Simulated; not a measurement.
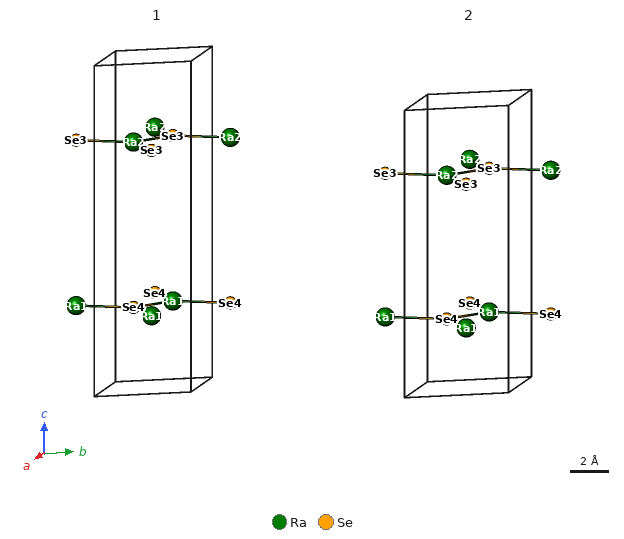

Two geometries of crystalline RaSe (built on the hBN type) (coarse preliminary run), drawn at one scale. One is the start of a relaxation, the other its converged end. The picture is a ball-and-stick view of the cell of the calculation, seen slightly off an axis.

Theory: DFT PBEsol, scalar-relativistic, plane waves, PAW. Set-up: plane-wave cutoff 600 eV; k-point mesh 4 × 4 × 2; occupations gaussian; smearing width 0.05 eV; no spin polarisation; cell relaxed at fixed volume; force threshold 0.04 eV/Å; at most 40 steps.

> Which one is relaxed?

Structure 1 is the relaxed one. No atom moves by more than 0.005 Å relative to the cell. The drawn cell changes at constant volume: a = b 5.836 → 5.439 Å (−6.8 %), c 15.524 → 17.874 Å (+15.1 %). Some distances before and after: Ra1–Se4 3.369 → 3.140 Å. The space group stays P6_3/mmc (No. 194). The energy falls by 0.596 eV per cell of the calculation in 3 accepted moves (4 points after the start). All forces vanish by symmetry, so only the cell relaxes. Pressure: −1.77 GPa at the start and −0.12 GPa at the end. At 1 point the geometry stayed and the basis and grid were re-selected for the new cell (energy shift of 0.1 meV per cell of the calculation at most each time). The run took 35 s on 4 threads of Arm Neoverse V1 (shared host), peak memory 2 GiB.
